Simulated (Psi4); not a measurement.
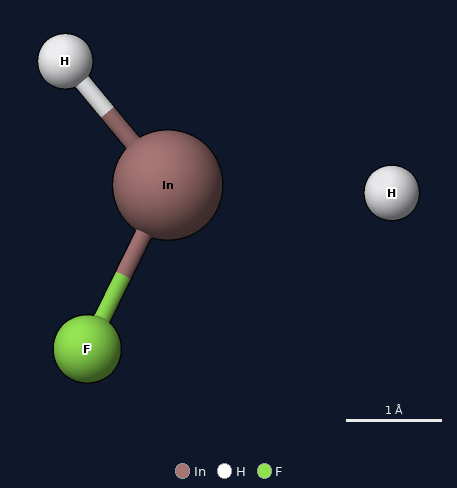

Figure 1. The input geometry (ball-and-stick view, seen at an oblique angle). Sticks mark near contacts. Bond lengths as drawn: F–In 1.95 Å and H–In 1.69 Å.

# Polarizability calculation of InH₂F

InH₂F, computed with HF/STO-3G, UHF (Psi4 1.11).

A bond length was changed on purpose from its optimised value.

Output
```
h
    h
    h

    -----------------------------------------------------------------------

    Memory:     1.5 GiB
    Threads:    1
                ecpint, einsums, f̶o̶r̶t̶e̶, gauxc, gcp, g̶d̶m̶a̶, geometric, g̶p̶u̶_̶d̶f̶c̶c̶,
                i̶n̶t̶e̶g̶r̶a̶t̶o̶r̶x̶x̶, i̶p̶i̶, libefp, m̶d̶i̶, m̶p̶2̶d̶, m̶r̶c̶c̶, ooo,
                o̶p̶e̶n̶f̶e̶r̶m̶i̶o̶n̶p̶s̶i̶4̶, pcmsolver, p̶s̶i̶4̶f̶o̶c̶k̶c̶i̶, p̶s̶i̶x̶a̶s̶,
                p̶y̶e̶i̶n̶s̶u̶m̶s̶, r̶e̶s̶p̶, s̶i̶m̶i̶n̶t̶, s̶n̶s̶m̶p̶2̶,
                v̶2̶r̶d̶m̶_̶c̶a̶s̶s̶c̶f̶

   => Loading Basis Set <=

    Name: STO-3G
    Role: ORBITAL
    Keyword: BASIS

         ---------------------------------------------------------
                                   SCF
                              UHF Reference
                        1 Threads,   1525 MiB Core
         ---------------------------------------------------------

  ==> Geometry <==

    Molecular point group: c1
    Full point group: C1

    Geometry (in Angstrom), charge = 0, multiplicity = 1:

       Center              X                  Y                   Z               Mass
    ------------   -----------------  -----------------  -----------------  -----------------
         IN           0.137015909858     0.220430005241    -0.000698040328   114.903878776000
         H            1.819035909858     0.029330005241     0.013071959672     1.007825032230
         H           -1.207875090142     2.169278005241    -0.026836040328     1.007825032230
         F           -0.861104090142    -1.449809994759     0.004951959672    18.998403162730

  Running in c1 symmetry.

  Rotational constants: A =      2.39278  B =      0.26231  C =      0.23640 [cm^-1]
  Rotational constants: A =  71733.68987  B =   7863.85490  C =   7086.94392 [MHz]
  Nuclear repulsion =  149.211553677368073

  Charge       = 0
  Multiplicity = 1
  Electrons    = 60
  Nalpha       = 30
  Nbeta        = 30

  ==> Algorithm <==

  SCF Algorithm Type is PK.
  DIIS enabled.
  MOM disabled.
  Fractional occupation disabled.
  Guess Type is SAD.
  Energy threshold   = 1.00e-06
  Density threshold  = 1.00e-06
  Integral threshold = 1.00e-12

  ==> Primary Basis <==

  Basis Set: STO-3G
    Blend: STO-3G
    Number of shells: 16
    Number of basis functions: 34
    Number of Cartesian functions: 36
    Spherical Harmonics?: true
    Max angular momentum: 2

  ==> Integral Setup <==

  Using in-core PK algorithm.
   Calculation information:
      Number of atoms:                   4
      Number of AO shells:              16
      Number of primitives:             48
      Number of atomic orbitals:        36
      Number of basis functions:        34

      Integral cutoff                 1.00e-12
      Number of threads:                 1

  Performing in-core PK
  Using 354620 doubles for integral storage.
  We computed 8515 shell quartets total.
  Whereas there are 9316 unique shell quartets.

  ==> DiskJK: Disk-Based J/K Matrices <==

    J tasked:                  Yes
    K tasked:                  Yes
    wK tasked:                  No
    Memory [MiB]:             1144
    Schwarz Cutoff:          1E-12

  Minimum eigenvalue in the overlap matrix is 3.3477782301E-01.
  Reciprocal condition number of the overlap matrix is 1.8858035556E-01.
    Using symmetric orthogonalization.

  ==> Pre-Iterations <==

  SCF Guess: Superposition of Atomic Densities via on-the-fly atomic UHF (no occupation information).

   -------------------------
    Irrep   Nso     Nmo
   -------------------------
     A         34      34
   -------------------------
    Total      34      34
   -------------------------

  ==> Iterations <==

                        Total Energy        Delta E     RMS |[F,P]|

   @UHF iter SAD: -5778.33345217798251   -5.77833e+03   0.00000e+00
  Mixing beta HOMO/LUMO orbitals (30,31)
   @UHF iter   1: -5781.74053335151257   -3.40708e+00   1.30966e-02 DIIS/ADIIS
   @UHF iter   2: -5781.54374811383332    1.96785e-01   1.17249e-02 DIIS/ADIIS
   @UHF iter   3: -5781.88183522607869   -3.38087e-01   5.52955e-03 DIIS/ADIIS
   @UHF iter   4: -5781.94829883928287   -6.64636e-02   1.88863e-03 DIIS/ADIIS
   @UHF iter   5: -5781.95935598117467   -1.10571e-02   8.19965e-04 DIIS/ADIIS
   @UHF iter   6: -5781.96125800897062   -1.90203e-03   4.44657e-04 DIIS/ADIIS
   @UHF iter   7: -5781.96228601487292   -1.02801e-03   2.71652e-04 DIIS/ADIIS
   @UHF iter   8: -5781.96281047425236   -5.24459e-04   2.00215e-04 DIIS/ADIIS
   @UHF iter   9: -5781.96306122618262   -2.50752e-04   1.95169e-04 DIIS/ADIIS
   @UHF iter  10: -5781.96327782350636   -2.16597e-04   1.94782e-04 DIIS/ADIIS
   @UHF iter  11: -5781.96353000210638   -2.52179e-04   1.92032e-04 DIIS/ADIIS
   @UHF iter  12: -5781.96446202001789   -9.32018e-04   1.77810e-04 DIIS/ADIIS
   @UHF iter  13: -5781.96472284902029   -2.60829e-04   6.28944e-05 DIIS
   @UHF iter  14: -5781.96478568368548   -6.28347e-05   4.79782e-06 DIIS
   @UHF iter  15: -5781.96478561837375    6.53117e-08   4.72906e-06 DIIS
   @UHF iter  16: -5781.96478590941933   -2.91046e-07   7.85134e-07 DIIS
  Energy and wave function converged.

  ==> Post-Iterations <==

   @Spin Contamination Metric:   2.734529489E-01
   @S^2 Expected:                0.000000000E+00
   @S^2 Observed:                2.734529489E-01
   @S   Expected:                0.000000000E+00
   @S   Observed:                0.000000000E+00

    Orbital Energies [Eh]
    ---------------------

    Alpha Occupied:

       1A   -986.855829     2A   -145.992722     3A   -138.004599
       4A   -138.003307     5A   -138.002964     6A    -27.682798
       7A    -25.731389     8A    -24.702553     9A    -24.698422
      10A    -24.697792    11A    -16.568545    12A    -16.568227
      13A    -16.567579    14A    -16.563849    15A    -16.563028
      16A     -4.231091    17A     -3.053546    18A     -3.042436
      19A     -3.039314    20A     -1.324077    21A     -0.552395
      22A     -0.546344    23A     -0.546060    24A     -0.543109
      25A     -0.536722    26A     -0.419135    27A     -0.378787
      28A     -0.352974    29A     -0.327377    30A     -0.313142

    Alpha Virtual:

      31A      0.228912    32A      0.238726    33A      0.455210
      34A      0.570925

    Beta Occupied:

       1A   -986.856345     2A   -145.993282     3A   -138.004814
       4A   -138.003850     5A   -138.003380     6A    -27.683845
       7A    -25.732533     8A    -24.703157     9A    -24.699431
      10A    -24.698378    11A    -16.569121    12A    -16.568724
      13A    -16.567819    14A    -16.564222    15A    -16.563320
      16A     -4.234039    17A     -3.055783    18A     -3.044948
      19A     -3.042456    20A     -1.330455    21A     -0.557305
      22A     -0.548130    23A     -0.547145    24A     -0.544666
      25A     -0.537953    26A     -0.429341    27A     -0.378264
      28A     -0.351810    29A     -0.325380    30A     -0.219721

    Beta Virtual:

      31A      0.208457    32A      0.303663    33A      0.443326
      34A      0.550827

    Final Occupation by Irrep:
              A
    DOCC [    30 ]
    SOCC [     0 ]
    NA   [    30 ]
    NB   [    30 ]

  @UHF Final Energy: -5781.96478590941933

   => Energetics <=

    Nuclear Repulsion Energy =            149.2115536773680731
    One-Electron Energy =               -8309.5836713219105150
    Two-Electron Energy =                2378.4073317351230799
    Total Energy =                      -5781.9647859094193336

  UHF NO Occupations:
  HONO-2 :   28  A 1.9998309
  HONO-1 :   29  A 1.9995262
  HONO-0 :   30  A 1.8532337
  LUNO+0 :   31  A 0.1467663
  LUNO+1 :   32  A 0.0004738
  LUNO+2 :   33  A 0.0001691
  LUNO+3 :   34  A 0.0000877

Computation Completed

Properties will be evaluated at   0.000000,   0.000000,   0.000000 [a0]

Properties computed using the HF density matrix

 Multipole Moments:

 ------------------------------------------------------------------------------------
     Multipole            Electronic (a.u.)      Nuclear  (a.u.)        Total (a.u.)
 ------------------------------------------------------------------------------------

 L = 1.  Multiply by 2.5417464519 to convert [e a0] to [Debye]
 Dipole X            :          1.1431804           -0.8031268            0.3400536
 Dipole Y            :          0.4426673           -0.0918628            0.3508046
 Dipole Z            :          0.0067894           -0.0064259            0.0003636
 Magnitude           :                                                    0.4885698

 ------------------------------------------------------------------------------------

         ---------------------------------------------------------
                       CPSCF Linear Response Solver
         ---------------------------------------------------------

   ==> Requested Responses <==

    Dipole polarizabilities

   ==> Coupled-Perturbed UHF Solver <==

    Maxiter             =         100
    Convergence         =   1.000E-06
    Number of equations =           6
   -----------------------------------------------------
     Iter   Residual RMS      Max RMS  Remain  Time [s]
   -----------------------------------------------------
    Guess      1.892e+00    2.018e+00       3         0
        1      3.466e-01    4.493e-01       3         0
        2      1.085e-01    1.247e-01       3         0
        3      7.741e-02    1.050e-01       3         0
        4      3.139e-02    4.835e-02       3         0
        5      1.415e-02    2.091e-02       3         0
        6      5.997e-03    8.093e-03       3         0
        7      2.513e-03    3.064e-03       3         0
        8      1.251e-03    1.337e-03       3         0
        9      8.962e-04    1.265e-03       3         0
       10      3.761e-04    6.178e-04       3         0
       11      9.377e-05    1.310e-04       3         0
       12      2.665e-05    4.734e-05       3         0
       13      9.949e-06    1.395e-05       3         0
       14      2.626e-06    4.199e-06       3         0
       15      5.859e-07    8.863e-07       0         0
   -----------------------------------------------------

    Solver has converged.

   ==> Response Properties <==

    => Dipole polarizabilities <=

              X          Y          Z
    ----- ---------- ---------- ----------
      X     19.14070   -6.12143    0.09621
      Y     -6.12143   24.01439   -0.13513
      Z      0.09621   -0.13513   13.34829

	total time  =          1 seconds =       0.02 minutes
```

Standard output
```
hf energy: -5781.9647859094 Eh
```

This output came from the following input.

Input file (run.py)
```python
import psi4

psi4.set_memory(1600000000)
psi4.set_num_threads(1)
psi4.set_output_file('run.log', False)

with open('fh2in.xyz') as f:
    atoms = ''.join(f.readlines()[2:])
molecule = psi4.geometry('0 1\n' + atoms + 'symmetry c1')

psi4.set_options({
    'basis': 'STO-3G',
    'reference': 'uhf',
    'scf_type': 'pk',
    'guess_mix': True,
})

e, wfn = psi4.properties("hf", properties=['dipole_polarizabilities'], molecule=molecule, return_wfn=True)
print(f'hf energy: {e:.10f} Eh')
```

File fh2in.xyz
```
4
FH2In
In     0.453451    -0.439508     0.007278
H      2.135471    -0.630608     0.021048
H     -0.891440     1.509340    -0.018860
F     -0.544669    -2.109748     0.012928
```

Run as:
```bash
python run.py
```

Key numbers

| quantity | value |
| --- | --- |
| outcome | converged |
| total energy | −5781.964786 hartree |
| basis functions | 34 |
| ⟨S²⟩ | 0.273 |
| HOMO | −5.98 eV |
| LUMO | 5.67 eV |
| dipole moment | 1.24 D |
| hardware | 1 thread of Intel Xeon (Granite Rapids), 12 GiB of memory available, shared host |
| wall time | 1.7 s |
| peak memory | 0.19 GiB |

Also noted for this run: spin contaminated. ⟨S²⟩ is 0.27 against 0.00 for a pure state: the solution is spin-contaminated.
